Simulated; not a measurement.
# One Cr layer on Au(001): magnetic order against temperature

One layer of Cr on Au(001), with two substrate layers in the cell. Classical Heisenberg spins (768 of them), simulated by Monte Carlo with exchange couplings computed with PBE.

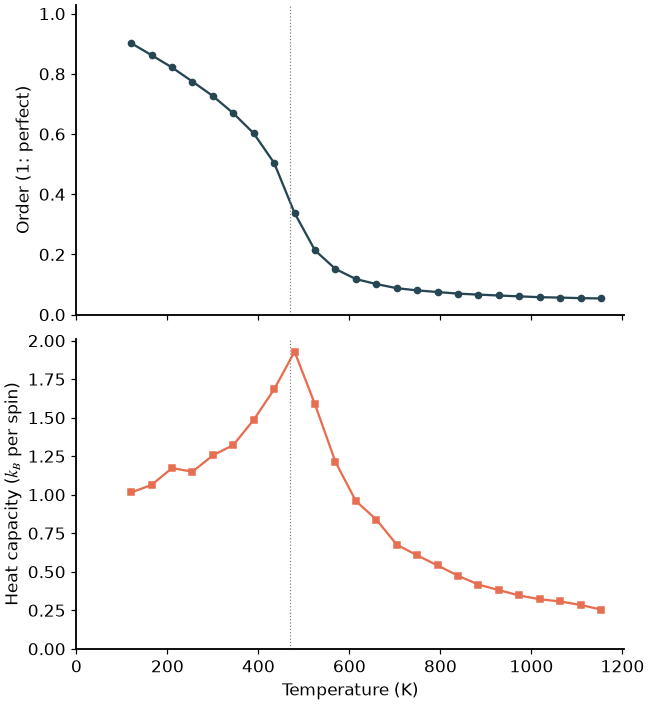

The heat capacity peaks near 470 K, where the antiferromagnetic order breaks down; the grid of temperatures makes this uncertain by some 45 K. Mean-field theory with the same couplings puts the transition at 973 K, about 110 % higher, because it leaves out the fluctuations of neighbouring spins. Couplings and temperature belong to the order that was computed; the real material may order differently. Above the peak a little order remains because the simulated piece of crystal is finite, and the scatter of the points is statistical. Towards low temperature the heat capacity tends to one k_B per spin, not to zero: the spins are classical vectors. An easy axis is included, which keeps the order of thin layers alive above zero temperature.

This is a model film: the layers stand at the distances of touching spheres on the lattice of the substrate and weren't relaxed.

The run (SCF, exchange couplings and bands, from a saved state, PBE, spin-polarised, CrAu2, 6 atoms, k-mesh 7×14×1, cutoff 420 eV) took 14 min on 4 threads of AMD EPYC 7R32 (Zen 2), shared host. The earlier runs whose files it reads are not counted.
